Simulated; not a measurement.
# Structural relaxation of random alloy of the monolayer 2H WS2-WSe2 line, x = 0.24 (75 atoms)

Wanted: the relaxed structure of random alloy of the monolayer 2H WS2-WSe2 line, x = 0.24 (75 atoms) and its electronic structure.

Program: an electronic-structure code. Level of theory: Kohn-Sham DFT, PBE, PAW (set soft_2, large core), plane waves. Results are calculated unless marked as measured.

### Step 1. Set-up

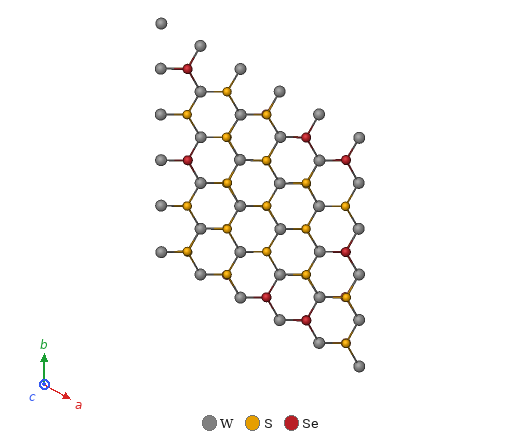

Start, viewed from above; tungsten grey, sulfur orange, selenium red. Bonds to atoms that aren't drawn are left out. Some periodic images of atoms are drawn too.

The cell holds 75 atoms: 25 W, 38 S and 12 Se. Cell: a = 16.075 Å, b = 16.075 Å, c = 18.500 Å, α = 90.0°, β = 90.0°, γ = 120.0°. It derives from WS2 (monolayer 2H WS2-WSe2) and WSe2, repeated 5×5×1. Monolayer 2H WS2-WSe2: 75 atoms, 12 of 50 S sites given to Se at random, cell and internal coordinates interpolated linearly between the end members (Vegard's rule); not relaxed, displaced by a Gaussian of 0.02 Å. Lattice constants are starting values near those of PBE. Vacuum lies along c.

Limits known from the start: The host structure and its lattice constant were typed by rule, without a check against the phase diagram. Only the Γ point is sampled in the main run, in a cell whose shortest periodic width is 14 Å. No spin–orbit coupling is included, so levels derived from the heavy atoms are approximate.

### Step 2. Single point at the start

The forces at the start show how far the geometry lies from a minimum of this functional.

Input file input.yaml:

```yaml
crystal:
  lattice:
    - [16.075, 0.0, 0.0]
    - [-8.0375, 13.92136, 0.0]
    - [0.0, 0.0, 18.5]
  atoms:
    - { symbol: W, position: [0.00158, 0.99912, 0.49943] }
    - { symbol: S, position: [0.13262, 0.06791, 0.58386] }
    - { symbol: S, position: [0.13496, 0.06557, 0.41399] }
    - { symbol: W, position: [0.00074, 0.2021, 0.49777] }
    - { symbol: S, position: [0.13266, 0.26611, 0.58758] }
    - { symbol: S, position: [0.13184, 0.26642, 0.4127] }
    - { symbol: W, position: [0.00047, 0.40084, 0.49881] }
    - { symbol: Se, position: [0.13541, 0.46796, 0.58689] }
    - { symbol: S, position: [0.13396, 0.46568, 0.41352] }
    - { symbol: W, position: [0.99864, 0.59962, 0.50057] }
    - { symbol: S, position: [0.13219, 0.6661, 0.58561] }
    - { symbol: S, position: [0.1318, 0.6657, 0.41363] }
    - { symbol: W, position: [0.99878, 0.80034, 0.50179] }
    - { symbol: Se, position: [0.13412, 0.86639, 0.58539] }
    - { symbol: S, position: [0.13362, 0.8691, 0.4137] }
    - { symbol: W, position: [0.19934, 0.00027, 0.50227] }
    - { symbol: S, position: [0.33393, 0.06755, 0.58668] }
    - { symbol: Se, position: [0.33207, 0.06503, 0.41327] }
    - { symbol: W, position: [0.20016, 0.20084, 0.50091] }
    - { symbol: S, position: [0.3347, 0.26708, 0.58731] }
    - { symbol: S, position: [0.33329, 0.26847, 0.4142] }
    - { symbol: W, position: [0.19998, 0.4007, 0.49992] }
    - { symbol: S, position: [0.33583, 0.46885, 0.58871] }
    - { symbol: S, position: [0.33056, 0.46459, 0.4131] }
    - { symbol: W, position: [0.20083, 0.60126, 0.50034] }
    - { symbol: S, position: [0.3306, 0.66623, 0.58725] }
    - { symbol: S, position: [0.33417, 0.66776, 0.41341] }
    - { symbol: W, position: [0.19988, 0.80027, 0.50044] }
    - { symbol: S, position: [0.33367, 0.86684, 0.58563] }
    - { symbol: S, position: [0.33389, 0.86684, 0.41487] }
    - { symbol: W, position: [0.40162, 0.00027, 0.49959] }
    - { symbol: Se, position: [0.53284, 0.06728, 0.58643] }
    - { symbol: S, position: [0.53294, 0.06673, 0.41298] }
    - { symbol: W, position: [0.40055, 0.19936, 0.50132] }
    - { symbol: S, position: [0.53426, 0.26752, 0.58517] }
    - { symbol: S, position: [0.53408, 0.26773, 0.41262] }
    - { symbol: W, position: [0.39969, 0.40005, 0.49852] }
    - { symbol: S, position: [0.53433, 0.46788, 0.58542] }
    - { symbol: S, position: [0.53283, 0.46478, 0.41361] }
    - { symbol: W, position: [0.3988, 0.60161, 0.50044] }
    - { symbol: S, position: [0.53275, 0.66555, 0.58773] }
    - { symbol: S, position: [0.53445, 0.664, 0.41499] }
    - { symbol: W, position: [0.40227, 0.80049, 0.4987] }
    - { symbol: S, position: [0.53428, 0.86641, 0.5857] }
    - { symbol: Se, position: [0.5322, 0.86746, 0.41451] }
    - { symbol: W, position: [0.5996, 0.00075, 0.49876] }
    - { symbol: Se, position: [0.73436, 0.06673, 0.58615] }
    - { symbol: Se, position: [0.73383, 0.06791, 0.41446] }
    - { symbol: W, position: [0.60076, 0.2002, 0.50008] }
    - { symbol: S, position: [0.73427, 0.267, 0.58709] }
    - { symbol: S, position: [0.7312, 0.26317, 0.41477] }
    - { symbol: W, position: [0.60304, 0.40063, 0.49989] }
    - { symbol: S, position: [0.73308, 0.4665, 0.58637] }
    - { symbol: S, position: [0.73157, 0.46592, 0.41257] }
    - { symbol: W, position: [0.6001, 0.59957, 0.50054] }
    - { symbol: S, position: [0.73382, 0.66808, 0.58658] }
    - { symbol: S, position: [0.7347, 0.66394, 0.41295] }
    - { symbol: W, position: [0.60294, 0.80363, 0.49973] }
    - { symbol: Se, position: [0.73323, 0.86634, 0.58779] }
    - { symbol: S, position: [0.73346, 0.86764, 0.4133] }
    - { symbol: W, position: [0.79864, 0.00045, 0.50054] }
    - { symbol: S, position: [0.93486, 0.06651, 0.58568] }
    - { symbol: Se, position: [0.93421, 0.06701, 0.41395] }
    - { symbol: W, position: [0.80074, 0.20167, 0.5004] }
    - { symbol: S, position: [0.9365, 0.26826, 0.58706] }
    - { symbol: Se, position: [0.93174, 0.26753, 0.4141] }
    - { symbol: W, position: [0.80176, 0.4015, 0.49957] }
    - { symbol: Se, position: [0.93395, 0.46586, 0.58846] }
    - { symbol: S, position: [0.93041, 0.46414, 0.41186] }
    - { symbol: W, position: [0.79809, 0.59839, 0.50211] }
    - { symbol: S, position: [0.93196, 0.66474, 0.58756] }
    - { symbol: S, position: [0.93172, 0.66489, 0.4146] }
    - { symbol: W, position: [0.80046, 0.79938, 0.50152] }
    - { symbol: Se, position: [0.93466, 0.86899, 0.58689] }
    - { symbol: S, position: [0.93535, 0.86682, 0.41233] }
kpoints:
  mp_grid: { grid: [1, 1, 1] }
hamiltonian:
  xc: pbe
  pseudopotentials: { kind: paw, core: large }
scf:
  occupations: { method: fermi_dirac, width: 0.025 }
output:
  forces: true
```

The run is started by

```sh
$ dft run input.yaml --threads 6 --pin off --max-ram 76800MiB --backend cuda --events-out ev --progress --plain --runs-dir out
```

Numbers of over 12 decimals in the logs are rounded to 6 here.

Log:

```text
Engine: dft, x86_64-unknown-linux-gnu
Pseudopotentials: kind: paw
Pseudopotential: W, paw, valence charge 14, recommended cutoff 420 eV (normal), W.paw
Pseudopotential: S, paw, valence charge 6, recommended cutoff 420 eV (normal), S.paw
Pseudopotential: Se, paw, valence charge 6, recommended cutoff 420 eV (normal), Se.paw#standard-large-core
[... 5 lines on functional and potentials left out ...]
device memory: the entry about to start is reckoned to put 6.9 GiB on a device that reports 74.5 GiB free
GPU FFT provider: cuFFT
GPU libraries: cuBLAS 13.8.2, cuFFT 12.4.0, cuSOLVER 12.3.4
Crystal: 75 atoms, lattice volume = 4140.038 Å³
Basis set: ecut = 420 eV, 80845 PW (Γ), exchange–correlation on 216×216×250 points (8 copies of the dense FFT grid, shifted against one another)
Bands: 400, of which v1, the nominal top of the filled ones, is band 325 counted from 1 (324 counted from 0)
Symmetry: 1 space group operations
Space group: P1 (ITA 1), of the structure as read, at distance tolerance 1.6e-4 Å
k-points: 1
[... 7 lines on functional and potentials left out ...]
Initial density: superposition of atomic densities (neutral atoms: chi_scale 0, normalization atom)
Initial wavefunctions: pseudopotential atomic-orbital guess
GPU buffer pool allocated for 1458000 grid points (all kernels)
GPU transforms: local potential and band sums: pruned to the plane-wave sphere, on 108×108×125
Functional: x = pbe(κ = 0.804, μ = 0.219515), c = pbe(β = 0.066725)
SCF iter   1: F=—  HF=-324900.898079 eV  |F-HF|=—  |Δ(HF+E_count)|=         —  Δρ=2.59e-2  dr2=3.18e1  ethr=3.10e-3  ⟨swp⟩=8.0  Hψ=1893  notcnv=0
preconditioner: auto → Resta (q_TF=auto, 2.004 Å⁻¹)  ε∞=3.1  [insulator: Δε(μ)=2.032 eV  Ē_g=8.451 eV  σ=0.025 eV  W_gap=1.00  n_scr=562 (ndim 8)  ℏωp=12.2 eV  f_vac=0.623  D(μ)=0.00/eV (n_scr^D=0)  ε∞_Penn≈3.1  vacuum switching on, ρ_ref=5.2e-3 e/Å³]
SCF iter   2: F=—  HF=-324893.035809 eV  |F-HF|=—  |Δ(HF+E_count)|=    7.86e0  Δρ=1.17e-2  dr2=1.02e1  ethr=3.10e-3  ⟨swp⟩=4.0  Hψ=970  notcnv=0  defer=57
SCF iter   3: F=—  HF=-324892.119354 eV  |F-HF|=—  |Δ(HF+E_count)|=   9.16e-1  Δρ=7.79e-3  dr2=5.03e0  ethr=1.57e-3  ⟨swp⟩=3.0  Hψ=985  notcnv=0  defer=36
automatic band count: iteration 3 solves 377 bands in place of 400: the levels show a gap, and the empty bands left out lie too high to hold charge; the band table lists the bands solved (type scf.n_extra_bands for more)
SCF iter   4: F=—  HF=-324891.558972 eV  |F-HF|=—  |Δ(HF+E_count)|=   5.60e-1  Δρ=2.91e-3  dr2=1.15e0  ethr=7.74e-4  ⟨swp⟩=4.0  Hψ=985  notcnv=0  defer=34
SCF iter   5: F=—  HF=-324891.451296 eV  |F-HF|=—  |Δ(HF+E_count)|=   1.08e-1  Δρ=1.35e-3  dr2=1.13e-1  ethr=1.77e-4  ⟨swp⟩=5.0  Hψ=638  notcnv=0  defer=34
SCF iter   6: F=—  HF=-324891.444659 eV  |F-HF|=—  |Δ(HF+E_count)|=   6.64e-3  Δρ=4.66e-4  dr2=2.12e-2  ethr=1.73e-5  ⟨swp⟩=2.0  Hψ=677  notcnv=0  defer=34
SCF iter   7: F=—  HF=-324891.446190 eV  |F-HF|=—  |Δ(HF+E_count)|=   1.53e-3  Δρ=2.37e-4  dr2=5.61e-3  ethr=3.25e-6  ⟨swp⟩=2.0  Hψ=517  notcnv=0  defer=34
SCF iter   8: F=—  HF=-324891.448148 eV  |F-HF|=—  |Δ(HF+E_count)|=   1.96e-3  Δρ=9.77e-5  dr2=7.36e-4  ethr=8.63e-7  ⟨swp⟩=3.0  Hψ=507  notcnv=0  defer=34
SCF iter   9: F=—  HF=-324891.444724 eV  |F-HF|=—  |Δ(HF+E_count)|=   3.42e-3  Δρ=4.54e-5  dr2=2.80e-4  ethr=1.13e-7  ⟨swp⟩=3.0  Hψ=631  notcnv=0  defer=34
SCF iter  10: F=—  HF=-324891.444709 eV  |F-HF|=—  |Δ(HF+E_count)|=   1.42e-5  Δρ=2.15e-5  dr2=6.02e-5  ethr=4.31e-8  ⟨swp⟩=2.0  Hψ=497  notcnv=0  defer=34
SCF iter  11: F=—  HF=-324891.446846 eV  |F-HF|=—  |Δ(HF+E_count)|=   2.14e-3  Δρ=9.45e-6  dr2=5.02e-6  ethr=9.27e-9  ⟨swp⟩=3.0  Hψ=479  notcnv=0  defer=34
SCF iter  12: F=—  HF=-324891.446847 eV  |F-HF|=—  |Δ(HF+E_count)|=   9.10e-7  Δρ=5.58e-6  dr2=3.51e-6  ethr=7.72e-10  ⟨swp⟩=3.0  Hψ=527  notcnv=0  defer=34
SCF iter  13: F=—  HF=-324891.446847 eV  |F-HF|=—  |Δ(HF+E_count)|=   1.13e-7  Δρ=3.54e-6  dr2=1.85e-6  ethr=5.39e-10  ⟨swp⟩=3.0  Hψ=725  notcnv=0  defer=34
SCF iter  14: F=-324891.446847 eV  HF=-324891.446847 eV  |F-HF|=6.29e-9  |Δ(HF+E_count)|=   1.31e-8  Δρ=1.11e-6  dr2=8.25e-8  ethr=1.54e-11  ⟨swp⟩=4.0  Hψ=1567  notcnv=0
SCF 1 converged in 14 iterations: F = -324891.446847 eV  dr2 = 8.25e-8
  greatest PAW one-centre occupation: 1.000 electrons in one spin orbital (limit 2), on the W atom at site 39 (counted from 0), in its partial waves of l = 0
SCF converged after 14 iterations
Free energy (F): -324891.446847 eV
Harris-Foulkes:  -324891.446847 eV  (|F-HF|=6.29e-9)
Internal energy: -324891.446847 eV  (E = F + TS)
E sigma→0 (E₀):  -324891.446847 eV
Fermi energy:    0.854164 eV
--- Per-component energies (eV) ---
  E_band       = -11862.201301
  E_kinetic    = 16556.188797
  E_local      = -343114.383424  (includes V_loc(G=0)·N_el)
  E_nonlocal   = 1742.030603
  E_hartree    = 163332.660779
  E_xc         = -12663.203441
  E_vxc        = -10290.796511  (∫ρ·V_xc dr)
  E_paw        = -263328.526747  (= ΣΔE_a)
  E_vpaw       = -3420.534234  (= ΣTr[D̂ρ^β])
  E_aug_tail   = -0.001417  (compensation charges beyond the density's cutoff)
  E_ewald      = 112583.788005
  E_smearing   = -0.000000  (= −TS)
  E_closure    = 0.000000  (closes the sum)
  Σ components = -324891.446847   (vs F -324891.446847, Δ=0.00e0)
--- Forces (eV/Å), atoms counted from 1 ---
  atom   1  W      0.22163472     0.77523896    -0.46134853
  atom   2  S      0.14307871     0.11304591     0.36477215
  atom   3  S     -0.17800870     0.34111636     0.57931058
  atom   4  W      1.11152901     0.10939229     2.84577602
  atom   5  S      0.02740401     0.19713140    -1.04882994
  atom   6  S      0.37875216     0.16738077     0.71946893
  atom   7  W      0.01622402     0.27899352    -0.05209831
  atom   8  Se    -0.25581405    -0.12686150     1.97303890
  atom   9  S     -0.11456975     0.40491391     0.51240511
  atom  10  W      0.20942096     0.43369573    -1.15974232
  atom  11  S      0.05985733     0.16098170    -0.41407950
  atom  12  S     -0.01324526     0.13529085     0.76996353
  atom  13  W      0.43116770    -1.34054552    -2.65635961
  atom  14  Se    -0.14270451    -0.12273001     3.13039482
[...]
atom  74  Se    -0.13832541    -0.26091029     2.63868056
  atom  75  S     -0.27038131    -0.17881528     0.98670159
  max |Σ_I F_I| component: 1.71e-4 eV/Å
```

Wall time 3.2 s (1 × NVIDIA H100 80GB HBM3 with 6 threads of AMD EPYC 7R13 (Zen 3), shared host); peak memory 1.7 GiB.

That memory is the host's; the program planned up to 6.9 GiB on the GPU.

The program notes that potentials were chosen by core size.

Read from the output:

```yaml
free_energy: -324891.4468 eV
free_energy_per_atom: -4331.8860 eV/atom
scf_cycles: 14
r_m_s_force_component: 0.8794 eV/Å
longest_force: 3.293 eV/Å
fermi_energy: 0.8542 eV
```

The r.m.s. force component of 0.88 eV/Å sets the starting point.

Length of the force by element:

```tsv
element	coordination	atoms	mean length of the force (eV/Å)	spread	least	most
S	all	38	0.767	0.259	0.313	1.40
Se	all	12	2.45	0.519	1.59	3.29
W	all	25	1.53	0.789	0.284	3.06
```

### Step 3. Relaxation

With the cell held, the atoms are moved downhill towards a nearby minimum.

Changes to input.yaml since step 2:

```diff
@@ -16 +16,4 @@
   forces: true
+relax:
+  f_tol: 0.04
+  max_steps: 150
```

Log:

```text
[...]
GPU FFT provider: cuFFT
GPU libraries: cuBLAS 13.8.2, cuFFT 12.4.0, cuSOLVER 12.3.4
Crystal: 75 atoms, lattice volume = 4140.038 Å³
Basis set: ecut = 420 eV, 80845 PW (Γ), exchange–correlation on 216×216×250 points (8 copies of the dense FFT grid, shifted against one another)
Bands: 400, of which v1, the nominal top of the filled ones, is band 325 counted from 1 (324 counted from 0)
Symmetry: 1 space group operations
[...]
k-points: 1
[...]
GPU buffer pool allocated for 1458000 grid points (all kernels)
[...]
SCF iter   1: F=—  HF=-324900.898062 eV  |F-HF|=—  |Δ(HF+E_count)|=         —  Δρ=2.59e-2  dr2=3.18e1  ethr=3.10e-3  ⟨swp⟩=8.0  Hψ=1893  notcnv=0
[...]
SCF iter  11: F=-324891.446845 eV  HF=-324891.446846 eV  |F-HF|=1.02e-6  |Δ(HF+E_count)|=   5.17e-6  Δρ=9.60e-6  dr2=5.00e-6  ethr=6.15e-9  ⟨swp⟩=4.0  Hψ=1179  notcnv=0
SCF 1 converged in 11 iterations: F = -324891.446845 eV  dr2 = 5.00e-6
[...]
relax step   1: F+E_penalty+E_count = -324891.44684502 eV  Δ(F+E_penalty+E_count) = +0.000e0 eV  max|allowed force component| = 3.226e0 eV/Å  Δτ_max = 0.0000 Å  (11 SCF iters, dr2 threshold 4.00e-5 eV, accepted)
[...]
relax step   2: F+E_penalty+E_count = -324894.41556336 eV  Δ(F+E_penalty+E_count) = -2.969e0 eV  max|allowed force component| = 1.134e0 eV/Å  Δτ_max = 0.1968 Å  (8 SCF iters, dr2 threshold 1.00e-4 eV, accepted)
[...]
relax step   3: F+E_penalty+E_count = -324894.84414964 eV  Δ(F+E_penalty+E_count) = -4.286e-1 eV  max|allowed force component| = 2.387e-1 eV/Å  Δτ_max = 0.1055 Å  (7 SCF iters, dr2 threshold 8.04e-5 eV, accepted)
[...]
relax step   4: F+E_penalty+E_count = -324894.85218476 eV  Δ(F+E_penalty+E_count) = -8.035e-3 eV  max|allowed force component| = 1.593e-2 eV/Å  Δτ_max = 0.0167 Å  (6 SCF iters, dr2 threshold 3.56e-6 eV, accepted)
[...]
relax step   5: F+E_penalty+E_count = -324894.85218668 eV  Δ(F+E_penalty+E_count) = -1.916e-6 eV  max|allowed force component| = 1.608e-2 eV/Å  Δτ_max = 0.0000 Å  (5 SCF iters, accepted)
SCF converged after 5 iterations
Free energy (F): -324894.852187 eV
[...]
Internal energy: -324894.852187 eV  (E = F + TS)
E sigma→0 (E₀):  -324894.852187 eV
Fermi energy:    0.910953 eV
[...]
--- Forces (eV/Å), atoms counted from 1 ---
  atom   1  W     -0.00029288    -0.00231585    -0.00377685
  atom   2  S     -0.00120610     0.00203928    -0.00195623
  atom   3  S     -0.00222551    -0.00280892    -0.00102058
  atom   4  W      0.00775407     0.00430573     0.00497944
  atom   5  S     -0.00303596    -0.00055266     0.00194813
  atom   6  S     -0.00552396    -0.00009526    -0.00314359
  atom   7  W     -0.00255328    -0.00478178    -0.00254133
  atom   8  Se    -0.00239632    -0.00221517    -0.00038326
  atom   9  S     -0.00033081    -0.00077318     0.00342501
  atom  10  W     -0.00007762     0.00002659     0.00007707
  atom  11  S      0.00032786    -0.00084409     0.00080445
  atom  12  S      0.00010503    -0.00056269     0.00099244
  atom  13  W     -0.00131029     0.00290057    -0.00165292
  atom  14  Se     0.00189498     0.00098104     0.00223320
[...]
atom  74  Se    -0.00444688     0.00108236     0.00257562
  atom  75  S     -0.00213973     0.00261108     0.00154893
  max |Σ_I F_I| component: 1.40e-5 eV/Å
--- Relaxed structure (5 steps of the walk, 5 accepted, 0 SCFs on fresh bases) ---
  F+E_penalty+E_count = -324894.85218668 eV   max|allowed force component| = 1.608e-2 eV/Å
  atoms:
    - { symbol: W, position: [0.0021326, 1.000580, 0.500012] }
    - { symbol: S, position: [0.135337, 0.069365, 0.583878] }
    - { symbol: S, position: [0.133736, 0.066338, 0.414732] }
    - { symbol: W, position: [0.00247156, 0.201428, 0.497207] }
[...]
- { symbol: S, position: [0.933372, 0.864555, 0.418623] }
```

The job ended after 7.9 s (1 × NVIDIA H100 80GB HBM3 with 6 threads; peak memory 1.7 GiB; 15 s of CPU time).

That memory is the host's; the program planned up to 6.9 GiB on the GPU.

Relaxation path:

```tsv
step	energy less that of the first step (eV)	largest force component (eV/Å)
1	0.0000	3.2263
2	-2.9687	1.1342
3	-3.3973	0.2387
4	-3.4053	0.0159
5	-3.4053	0.0161
```

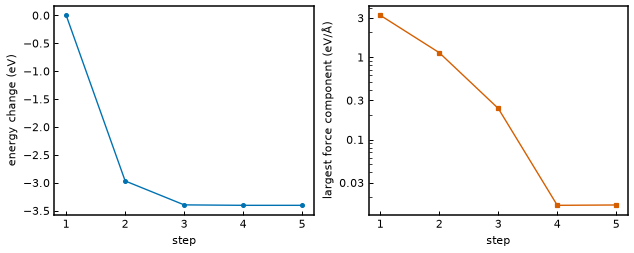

Energy and largest force along the relaxation.

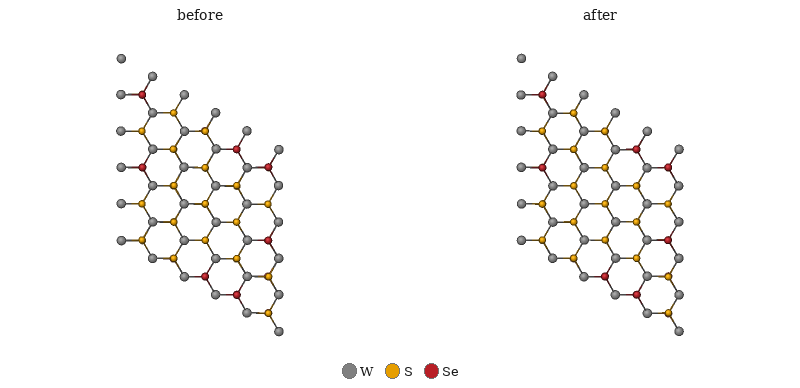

The structure before and after the relaxation, drawn at the same scale. Bonds to atoms that aren't drawn are left out.

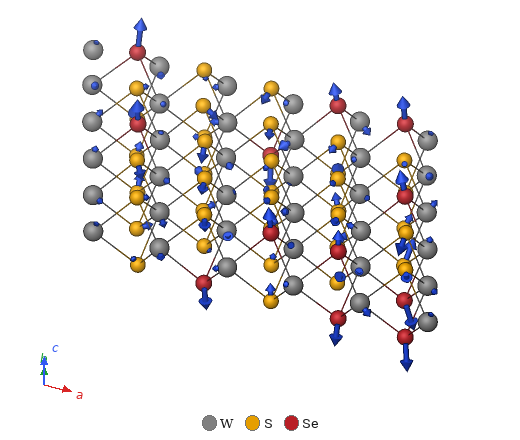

Displacements in the relaxation, exaggerated; the longest in the cell stands for 0.18 Å. Bonds to atoms that aren't drawn are left out. Some periodic images of atoms are drawn too.

The atoms that moved most (Å):

```tsv
atom	dx	dy	dz	length
Se14	0.010	0.021	0.178	0.179
Se66	0.031	0.038	-0.170	0.177
Se45	0.016	-0.035	-0.172	0.176
Se63	0.025	-0.024	-0.168	0.172
Se74	-0.003	-0.020	0.154	0.156
Se18	0.001	0.022	-0.150	0.151
Se8	0.010	-0.022	0.139	0.141
Se48	-0.009	-0.015	-0.138	0.139
```

The relaxation changed the energy by -45.4 meV/atom, and atoms moved by 0.082 Å r.m.s., 0.18 Å at most.

(Part 1 of 3 ends here.)

[Logs are printed without paths, hosts, clocks, repeated set-up lines and the standing remarks that a program may print on its own settings, such as how far it seeks lower states.]

[Hosts, paths, dates, database ids (printed as entryN), source tags and the programs' standing remarks are cut or masked in the printed files.]
